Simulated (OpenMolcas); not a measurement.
# GaF: single-point calculation

System: GaF, SMILES [F][Ga].
Method: CASPT2/cc-pVTZ (OpenMolcas 26.06).

The geometry comes from this level: GFN2-xTB.

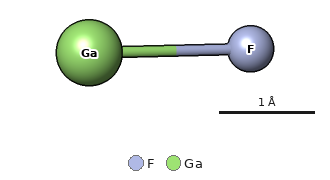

The structure (ball-and-stick view, seen at a tilt). Sticks mark near contacts.

### Key numbers

```json
{"quantity": "outcome", "value": "converged"}
{"quantity": "total energy", "value": "−2023.106820 hartree"}
{"quantity": "CASSCF energy", "value": "−2022.974900 hartree"}
{"quantity": "basis functions", "value": "73"}
{"quantity": "hardware", "value": "1 thread of Arm Neoverse V2, 24 GiB of memory available, shared host"}
{"quantity": "wall time", "value": "9.9 s"}
{"quantity": "peak memory", "value": "0.12 GiB"}
```

### The input
```
* FGa CASPT2

&gateway
 coord = coord.xyz
 basis = cc-pVTZ
 group = NoSym
 ricd

&seward

&rasscf
 fileorb = $CurrDir/step2.RasOrb
 spin = 1
 nactel = 10 0 0
 inactive = 15
 ras2 = 10
 orblisting = Nothing

&caspt2
 imaginary = 0.2
```

### File coord.xyz
```
2

F      0.000000     0.000000     0.000000
Ga     0.000000     0.000000     1.799150
```

Command:
```bash
export MOLCAS_MEM=1860
pymolcas step3.inp > step3.log
```

### The program's output
```
--- Start Module: gateway ---

                                              &GATEWAY

                       available to each process: 1.9 GB of memory, 1 thread

++    Symmetry information:
      ---------------------

                    Character Table for C1

                             E
                    a        1  x, y, xy, Rz, z, xz, Ry, yz, Rx, I
--

++    Basis set information:
      ----------------------

      Basis set label: F.CC-PVTZ.........

      Electronic valence basis set:
      ------------------
      Associated Effective Charge   9.000000 au
      Associated Actual Charge      9.000000 au
      Nuclear Model: Point charge

      Shell  nPrim  nBasis  Cartesian Spherical Contaminant
         s      10       4        X
         p       5       3        X
         d       2       2                 X
         f       1       1                 X

      Basis set label: GA.CC-PVTZ.........

      Electronic valence basis set:
      ------------------
      Associated Effective Charge  31.000000 au
      Associated Actual Charge     31.000000 au
      Nuclear Model: Point charge

      Shell  nPrim  nBasis  Cartesian Spherical Contaminant
         s      20       6        X
         p      13       5        X
         d       9       3                 X
         f       1       1                 X
--

++    Molecular structure info:
      -------------------------

                    ************************************************
                    **** Cartesian Coordinates / bohr, angstrom ****
                    ************************************************

     Center  Label                x              y              z                     x              y              z
        1      F1               0.000000       0.000000       0.000000              0.000000       0.000000       0.000000
        2      GA2              0.000000       0.000000       3.399901              0.000000       0.000000       1.799150
--

            Nuclear Potential Energy             82.06121877 au

--- Stop Module: gateway /rc=_RC_ALL_IS_WELL_ ---
--- Module gateway spent 1 second ---

--- Start Module: seward ---

                                              &SEWARD

                       available to each process: 1.9 GB of memory, 1 thread

               SEWARD will generate:
                  Multipole Moment integrals up to order  2
                  Kinetic Energy integrals
                  Nuclear Attraction integrals (point charge)
                  One-Electron Hamiltonian integrals
                  Velocity integrals
                  Orbital angular momentum around (  0.0000   0.0000   2.6653 )
                  Velocity quadrupole around (  0.0000   0.0000   2.6653 )
                  RI decomposed two-electron repulsion integrals stored Cholesky style
                   - acCD auxiliary basis
                   - CD Threshold:   1.00E-04

                   Integrals are discarded if absolute value <: 1.00E-14
                   Integral cutoff threshold is set to       <: 1.00E-16

            Nuclear Potential Energy             82.06121877 au

      Basis set specifications :
      Symmetry species         a
      Basis functions           73

--- Stop Module: seward /rc=_RC_ALL_IS_WELL_ ---

--- Start Module: rasscf ---

                                              &RASSCF

                       available to each process: 1.9 GB of memory, 1 thread

      Header of the ONEINT file:
      --------------------------

      OrdInt status: non-squared

      Cartesian coordinates in angstrom:
      -----------------------------------------------------
      No.  Label        X            Y            Z
      -----------------------------------------------------
       1   F1         0.00000000   0.00000000   0.00000000
       2   GA2        0.00000000   0.00000000   1.79915000
      -----------------------------------------------------
      Nuclear repulsion energy =   82.06121877

++    Wave function specifications:
      -----------------------------

      Number of closed shell electrons          30
      Number of electrons in active shells      10
      Max number of holes in RAS1 space          0
      Max nr of electrons in RAS3 space          0
      Number of inactive orbitals               15
      Number of active orbitals                 10
      Number of secondary orbitals              48
      Spin quantum number                      0.0
      State symmetry                             1
--

++    Orbital specifications:
      -----------------------

      Symmetry species                           1
                                                 a
      Frozen orbitals                            0
      Inactive orbitals                         15
      Active orbitals                           10
      RAS1 orbitals                              0
      RAS2 orbitals                             10
      RAS3 orbitals                              0
      Secondary orbitals                        48
      Deleted orbitals                           0
      Number of basis functions                 73
--

++    CI expansion specifications:
      ----------------------------

      Number of CSFs                         19404
      Number of spin combinations            31878
      Number of determinants                 63504
      Number of root(s) required                 1
      Root chosen for geometry opt.              1
      CI root used                               1

      highest root included in the CI            1
      max. size of the explicit Hamiltonian    200
--

++    Optimization specifications:
      ----------------------------

      RASSCF algorithm: LK RI/DF
      Maximum number of macro iterations       200
      Maximum number of SX iterations          100
      Threshold for RASSCF energy            1.000E-08
      Threshold for max MO rotation          1.000E-01
      Threshold for max BLB element          1.000E-04
      Level shift parameter                  5.000E-01
      Make Quasi-Newton update
--

      The MO-coefficients are taken from the file:
      step2.RasOrb
      Title: RASSCF average (pseudo-natural) orbitals

      Total molecular charge    0.00

      ************************************************************************************************************************
      *                                            Wave function control section                                             *
      ************************************************************************************************************************

                                         RASSCF iterations: Energy and convergence statistics
                                         ----------------------------------------------------

          iter iter root      energy       change     param      element    value   shift minimum  type update hh:mm:ss
 Nr of preliminary CI iterations:   4
      Total energies have been shifted. Add                -2000.00 au
        1   1    6    1   -22.97489879    0.00E+00   9.62E-04   18  59 1  1.19E-04*  0.00   0.00    SX    NO    0:00:00
        2   1    5    1   -22.97489883   -3.62E-08*  2.39E-04   20  73 1 -9.87E-06   0.00   0.00    SX    NO    0:00:00
        3   1    3    1   -22.97489883   -2.22E-09   6.22E-05   18  27 1  1.83E-06   0.00   0.00    SX    NO    0:00:00
        4   5    6    1   -22.97490008   -1.25E-06*  6.00E-04   18  59 1 -8.59E-05   0.00   0.00    SX    NO    0:00:00
        5   3    5    1   -22.97490010   -1.94E-08*  5.68E-04   18  59 1 -2.22E-05   0.00   1.76    QN   YES    0:00:00
        6   3    4    1   -22.97490011   -5.26E-09   6.41E-05   18  59 1  1.01E-05   0.00   1.05    QN   YES    0:00:00
      Convergence after  6 iterations
        7   1    4    1   -22.97490011   -2.17E-10   6.41E-05   18  59 1  2.34E-06   0.00   1.05    QN   YES    0:00:00

      ************************************************************************************************************************
                                                      Wave function printout:
                       occupation of active orbitals, and spin coupling of open shells (u,d: Spin up or down)
      ************************************************************************************************************************

      Note: transformation to natural orbitals
      has been made, which may change the order of the CSFs.

      printout of CI-coefficients larger than  0.05 for root  1
      energy=   -2022.974900
      conf/sym  1111111111     Coeff  Weight
             1  2222200000   0.98191 0.96414
           104  2220202000  -0.05553 0.00308
           136  2u2d20ud00  -0.05002 0.00250
           162  2202220000  -0.05553 0.00308
           180  2ud22u0d00   0.05002 0.00250
           212  2022200200  -0.05701 0.00325
           292  22uu2dd000  -0.05149 0.00265
           304  2u2u20dd00  -0.05107 0.00261
           323  2uu22d0d00   0.05107 0.00261

      Natural orbitals and occupation numbers for root  1
      sym 1:   1.989783   1.979363   1.978668   1.978668   1.999941   0.020482   0.020481   0.020608   0.010339   0.001667

      ************************************************************************************************************************
      *                                                    Final results                                                     *
      ************************************************************************************************************************

++    Final optimization conditions:
      ------------------------------

      Average CI energy                           -2022.97490011
      RASSCF energy for state  1                  -2022.97490011
      Super-CI energy                                -0.00000000
      RASSCF energy change                            0.00000000
      Max change in MO coefficients               6.254E-05
      Max non-diagonal density matrix element     6.409E-05
      Maximum BLB matrix element                  2.337E-06
      (orbital pair  18,  59 in symmetry   1)
      Norm of electronic gradient            4.740E-06
--

      Final state energy(ies):
      ------------------------

::    RASSCF root number  1 Total energy:  -2022.97490011
      Von Neumann Entropy (Root   1) =  0.30399

      Mulliken population analysis for root number:  1
      -----------------------------------------------

++    Molecular charges:
      ------------------

      Mulliken charges per centre
      ---------------------------

                F1      GA2
      Total    9.4524 30.5476

      N-E     -0.4524  0.4524

      Total electronic charge=   40.000000

      Total            charge=   -0.000000
--

      Expectation values of various properties for root number:  1
      -----------------------------------------------------------

++    Molecular properties:
      ---------------------

      Charge (e):
                      =   -0.0000
      Dipole Moment (debye):
      Origin of the operator (angstrom)=    0.0000    0.0000    1.4104
                   X=  1.2479E-09               Y=  3.6197E-11               Z=  2.0886E+00           Total=  2.0886E+00
      Quadrupole Moment (debye*angstrom):
      Origin of the operator (angstrom)=    0.0000    0.0000    1.4104
                  XX= -1.9228E+01              XY= -7.0088E-08              XZ=  1.4797E-09              YY= -1.9228E+01
                  YZ= -4.1597E-10              ZZ= -2.6811E+01
      In traceless form (debye*angstrom)
                  XX=  3.7913E+00              XY= -1.0513E-07              XZ=  2.2195E-09              YY=  3.7913E+00
                  YZ= -6.2396E-10              ZZ= -7.5826E+00
--

      Average orbitals are written to the RASORB file
      Natural orbitals for root   1 are written to the RASORB.1 file
      Spin density orbitals for root   1 are written to the SPDORB.1 file

--- Stop Module: rasscf /rc=_RC_ALL_IS_WELL_ ---
--- Module rasscf spent 2 seconds ---

--- Start Module: caspt2 ---

                                              &CASPT2

                       available to each process: 1.9 GB of memory, 1 thread

++    Wave function specifications:
      -----------------------------

      Number of closed shell electrons           0
      Number of electrons in active shells      10
      Max number of holes in RAS1 space          0
      Max number of electrons in RAS3 space      0
      Number of inactive orbitals                0
      Number of active orbitals                 10
      Number of secondary orbitals              48
      Spin quantum number                      0.0
      State symmetry                             1
      Number of CSFs                         19404
      Number of CASSCF root(s) available         1
      CASPT2 state passed to geometry opt.       1
      A file JOBMIX will be created
      This is a CASSCF or RASSCF reference function
--

++    Orbital specifications:
      -----------------------

      Symmetry species                           1
                                                 a
      Frozen orbitals                           15
      Inactive orbitals                          0
      Active orbitals                           10
      Secondary orbitals                        48
      Deleted orbitals                           0
      Number of basis functions                 73
--

++    CASPT2 specifications:
      ----------------------

      Type of calculation                        SS-CASPT2
      Fock operator                              state-specific
      IPEA shift                                 0.25
      Real shift                                 0.00
      Imaginary shift                            0.20
      The input orbitals will be transformed to quasi-canonical
--

--------------------------------------------------------------------------------
 Estimated memory requirements:
  POLY3 :                  3551880
  RHS:                      392816
  SIGMA :                   508720
  PRPCTL:                        0
 Available workspace:    232436279

++ CASPT2 computation for group   1

********************************************************************************
 Multi-State initialization phase begins for group   1
--------------------------------------------------------------------------------
********************************************************************************
 Compute H0 matrices for state    1
--------------------------------------------------------------------------------
--------------------------------------------------------------------------------
 H0 matrices have been computed.

********************************************************************************
  CASPT2 EQUATION SOLUTION
--------------------------------------------------------------------------------

  Total nr of CASPT2 parameters:
   Before reduction:      163440
   After  reduction:      162960

 Variance of |WF0>:       1.7956692376

 The contributions to the second order correlation energy in atomic units.
-----------------------------------------------------------------------------------------------------------------------------
  IT.      VJTU        VJTI        ATVX        AIVX        VJAI        BVAT        BJAT        BJAI        TOTAL       RNORM
-----------------------------------------------------------------------------------------------------------------------------
   1     0.000000    0.000000   -0.043006    0.000000    0.000000   -0.085472    0.000000    0.000000   -0.128478    0.046180
   2     0.000000    0.000000   -0.045393    0.000000    0.000000   -0.086401    0.000000    0.000000   -0.131794    0.008885
   3     0.000000    0.000000   -0.045449    0.000000    0.000000   -0.086448    0.000000    0.000000   -0.131898    0.002258
   4     0.000000    0.000000   -0.045395    0.000000    0.000000   -0.086421    0.000000    0.000000   -0.131817    0.000522
   5     0.000000    0.000000   -0.045392    0.000000    0.000000   -0.086420    0.000000    0.000000   -0.131811    0.000145
   6     0.000000    0.000000   -0.045393    0.000000    0.000000   -0.086422    0.000000    0.000000   -0.131815    0.000034
   7     0.000000    0.000000   -0.045393    0.000000    0.000000   -0.086422    0.000000    0.000000   -0.131815    0.000007
   8     0.000000    0.000000   -0.045393    0.000000    0.000000   -0.086422    0.000000    0.000000   -0.131815    0.000002
-----------------------------------------------------------------------------------------------------------------------------

  FINAL CASPT2 RESULT:

      Reference energy:       -2022.9749001061
      E2 (Non-variational):      -0.1318147758
      Shift correction:          -0.0001050917
      E2 (Variational):          -0.1319198675
      Total energy:           -2023.1068199736
      Residual norm:              0.0000004133
      Reference weight:           0.98402

      Contributions to the CASPT2 correlation energy
      Active & Virtual Only:         -0.1318147758
      One Inactive Excited:           0.0000000000
      Two Inactive Excited:           0.0000000000

++ Denominators, etc.
--------------------------------------------------------------------------------------------------------------
 Report on small energy denominators, large coefficients, and large energy contributions.
CASE  SYMM ACTIVE-MIX  NON-ACTIVE INDICES          DENOMINATOR     RHS VALUE       COEFFICIENT     CONTRIBUTION
ATVX     1  Mu1.0104  Se1.053                       7.46418113      0.19597708     -0.02950115     -0.00578155
--

   (Skipping property calculation,
    use PROP keyword to activate)
--

  Total CASPT2 energies:
::    CASPT2 Root  1     Total energy:  -2023.10681997

  A NEW JOBIPH FILE NAMED 'JOBMIX' IS PREPARED.
********************************************************************************
--- Stop Module: caspt2 /rc=_RC_ALL_IS_WELL_ ---
--- Module caspt2 spent 4 seconds ---

.##################.
.# Happy landing! #.
.##################.

    Timing: Wall=9.46 User=8.93 System=0.52
```
